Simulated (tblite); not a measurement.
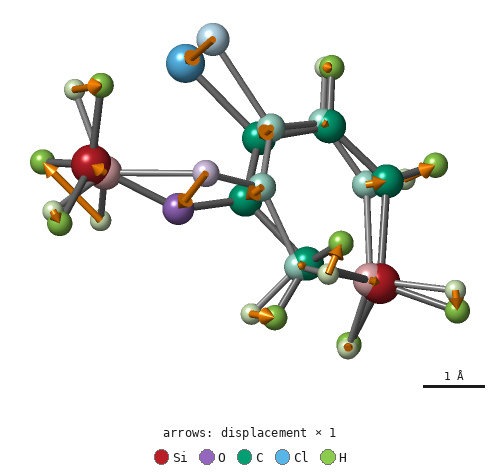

A relaxation of C5H9ClOSi2. The starting structure is drawn faded, the final one solid; orange arrows show the displacements, at their true length. The two geometries are superimposed by the best rigid fit.

A ball-and-stick model, seen at a tilt.

Level of theory: tblite 0.8.0, GFN2-xTB geometry optimisation, gas phase. 

What happened in the run?

The energy falls by 105.5 kJ/mol in 129 geometry steps. The atom that moves furthest after the best rigid fit is an H atom (1.37 Å). By element the largest moves are H 1.37 Å, Cl 1.04 Å, O 0.97 Å, C 0.44 Å, Si 0.29 Å. Some distances before and after: O–Si 1.749 → 1.634 Å, C–O 1.429 → 1.334 Å, C–C 1.278 → 1.347 Å, C–Si 1.842 → 1.902 Å. Bond angles that change, for instance: Si–O–C 113.9° → 140.1°, O–Si–H 110.8° → 97.0°, O–C–C 114.9° → 124.7°. Among other motions, torsion angles change about C–O by about 75°, O–Si by about 35°, C–Si by about 35°.

Cost: the GFN2-xTB geometry optimisation behind this (18 atoms in its input) took 4.9 s (wall time) on one thread of Intel Xeon at 2.5 GHz, with a peak memory of 0.18 GiB. The host was shared, so the time is rough.
